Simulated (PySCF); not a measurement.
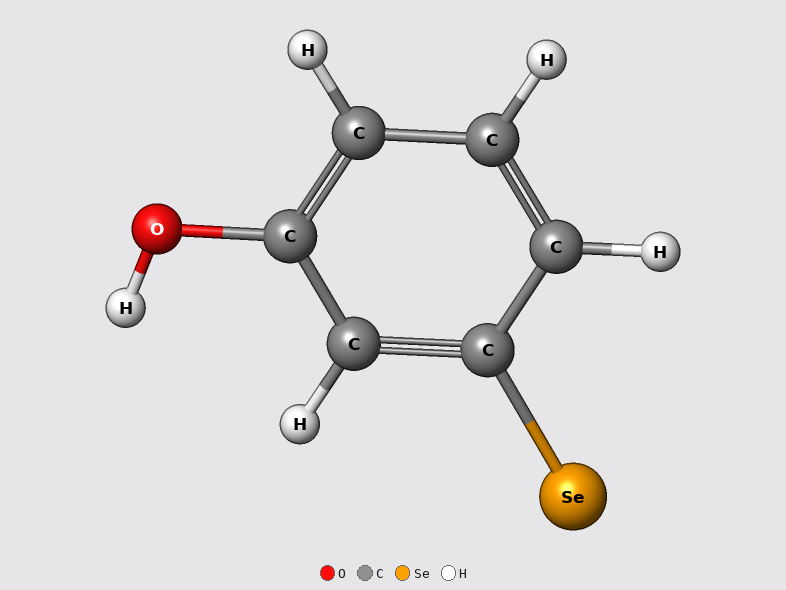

Rendered structure (ball-and-stick style).

Charge −1, singlet. Computed geometry: GFN2-xTB optimisation. No frequency run is at hand to confirm it as a minimum.

### Count the atoms of each element.

C6H5OSe(-), 13 atoms: 6 carbon, 5 hydrogen, 1 oxygen and 1 selenium.

### What is its SMILES?

Oc1cccc([Se-])c1

### Does it have rings?

Independent rings (smallest set): 1 of 6 members, 1 of them aromatic.

### How many bonds of each kind are drawn?

6 C–C, 4 C–H, 1 C–O, 1 C–Se, 1 O–H.

Run time: the run behind this (13 atoms in its input) needed 69 s of wall time on one thread of Arm Neoverse V2, with a peak memory of 1.1 GiB. The host was shared with other jobs.
